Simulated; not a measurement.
**Single-point calculation, with input and output: NbN₃H₅Cl (charge +1)**

- system: NbN₃H₅Cl, charge +1, multiplicity 2
- method: UHF/def2-SVP

Figures and captions count atoms from 1; the log counts them from 0 in places.

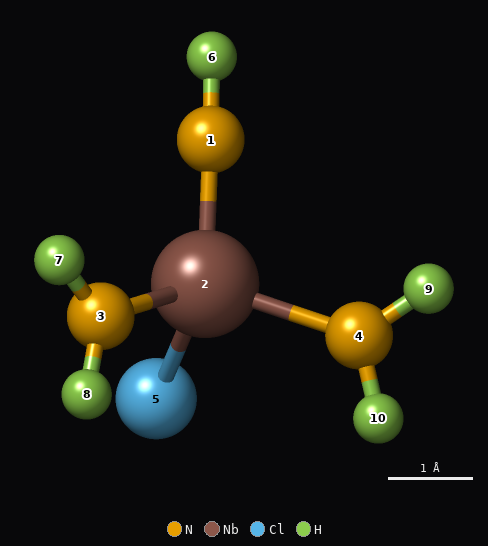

Fig. 1: The input geometry (ball-and-stick view, seen at a tilt; atoms are numbered from 1 in the order of the input). Sticks mark near contacts.

### Input
```yaml
crystal:
  periodic: [false, false, false]
  atoms:
    - { symbol: "N", position_ang: [-1.264374, 1.003466, -0.885153] }
    - { symbol: Nb, position_ang: [-0.073756, -0.17018, -0.444357] }
    - { symbol: "N", position_ang: [-0.799169, -1.139978, 1.11389] }
    - { symbol: "N", position_ang: [1.577905, 0.821012, -0.017089] }
    - { symbol: Cl, position_ang: [0.728543, -1.761145, -2.034336] }
    - { symbol: H, position_ang: [-1.952311, 1.643338, -1.248301] }
    - { symbol: H, position_ang: [-1.681859, -0.979603, 1.572836] }
    - { symbol: H, position_ang: [-0.272744, -1.835229, 1.621012] }
    - { symbol: H, position_ang: [1.720055, 1.817907, -0.013715] }
    - { symbol: H, position_ang: [2.439236, 0.348105, 0.263097] }
magnetization:
  spin_polarized: true
  initial_magnetization: 1
total_charge: 1
basis:
  gaussian: { orbitals: def2-SVP }
hamiltonian:
  xc: hf
output:
  forces: true
```

Launched with:
```bash
dft run input.yaml --threads 1 --pin off --max-ram 2560MiB --backend cpu --events-out ev --progress --plain --runs-dir out
```

### Log
```
Engine: dft, aarch64-unknown-linux-gnu
Functional definition: HF
  exchange = exact_x
  correlation = 0
1175 factors; integrals over basis functions are off by at most 1.4e-3 eV
mean field evaluation 1: about -18538.0654 eV, gradient 4.8e1 eV
mean field evaluation 2: about -18538.0747 eV, gradient 4.8e1 eV
mean field evaluation 4: about -18548.2615 eV, gradient 9.6e0 eV
mean field evaluation 8: about -18549.4406 eV, gradient 9.0e-1 eV
mean field evaluation 16: about -18549.4967 eV, gradient 1.7e-1 eV
mean field evaluation 32: about -18549.5086 eV, gradient 2.6e-3 eV
mean field evaluation 64: about -18417.7922 eV, gradient 1.4e2 eV
mean field evaluation 96: about -18405.3932 eV, gradient 1.3e2 eV
mean field evaluation 128: about -18544.9664 eV, gradient 1.7e1 eV
mean field evaluation 160: about -18549.4108 eV, gradient 5.2e-1 eV
mean field evaluation 192: about -18549.3519 eV, gradient 2.9e-1 eV
mean field evaluation 224: about -18544.7046 eV, gradient 6.1e0 eV
mean field evaluation 256: about -18549.4706 eV, gradient 7.5e-2 eV
mean field evaluation 288: about -18549.3409 eV, gradient 6.8e-1 eV
mean field evaluation 320: about -18548.7481 eV, gradient 9.2e0 eV
mean field evaluation 352: about -18549.3645 eV, gradient 3.5e-1 eV
mean field evaluation 384: about -18544.6707 eV, gradient 5.1e0 eV
mean field evaluation 416: about -18548.9716 eV, gradient 6.2e-1 eV
mean field evaluation 448: about -18548.9644 eV, gradient 3.0e-1 eV
mean field evaluation 480: about -18539.0753 eV, gradient 1.4e1 eV
mean field -18549.50857074 eV, -681.6818666662 hartree, gradient 2.3e-5 eV, S^2 1.254513; 10 other end points of the search recorded, 0 dependent functions left out
the calculation of the forces begins
reference -18549.50857074 eV, -681.6818666662 hartree; 28, 27 occupied and 88, 89 virtual orbitals, 1175 factors
Total energy: -18549.50857074 eV, -681.6818666662 hartree
Atom 0 at    -1.264374     1.003466    -0.885153 Å, force     0.280239     0.017772     0.528514 eV/Å
Atom 1 at    -0.073756    -0.170180    -0.444357 Å, force    -1.787878    -1.658122    -4.698820 eV/Å
Atom 2 at    -0.799169    -1.139978     1.113890 Å, force    -0.087682     0.165070     2.199356 eV/Å
Atom 3 at     1.577905     0.821012    -0.017089 Å, force     2.152310     1.118234     1.987660 eV/Å
Atom 4 at     0.728543    -1.761145    -2.034336 Å, force    -0.245689     0.470582     0.526670 eV/Å
Atom 5 at    -1.952311     1.643338    -1.248301 Å, force    -0.043026    -0.030287    -0.093542 eV/Å
Atom 6 at    -1.681859    -0.979603     1.572836 Å, force    -0.319448    -0.112854     0.097479 eV/Å
Atom 7 at    -0.272744    -1.835229     1.621012 Å, force    -0.110755    -0.568194    -0.017885 eV/Å
Atom 8 at     1.720055     1.817907    -0.013715 Å, force     0.188088     0.380698    -0.140686 eV/Å
Atom 9 at     2.439236     0.348105     0.263097 Å, force    -0.026158     0.217101    -0.388744 eV/Å
Dipole moment:     0.193627     0.568422     1.339902 e Å
```

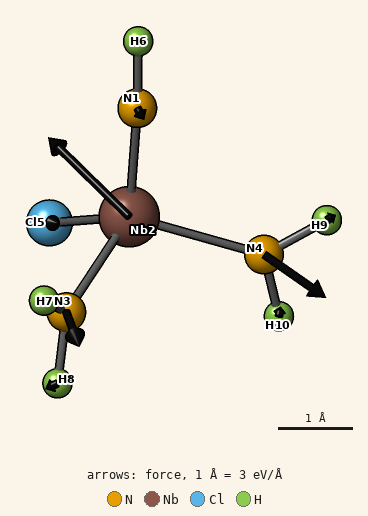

Fig. 2: Forces on the atoms as black arrows (ball-and-stick view, seen at a tilt; atoms are numbered from 1 in the order of the input); the smallest are left out. The largest act on Nb2 (5.29 eV/Å); N4 (3.14 eV/Å); N3 (2.21 eV/Å). The geometry is not a stationary point of this energy.

### Summary

- outcome: converged
- total energy: −18549.5086 eV
- mean-field energy: −18549.5086 eV
- ⟨S²⟩: 1.255
- largest force (length of the vector): 5.294 eV/Å
- hardware: 1 thread of Arm Neoverse V1, 24 GiB of memory available, shared host
- wall time: 56 s
- peak memory: 0.31 GiB

### Notes

⟨S²⟩ is 1.25 against 0.75 for a pure state: the solution is spin-contaminated.
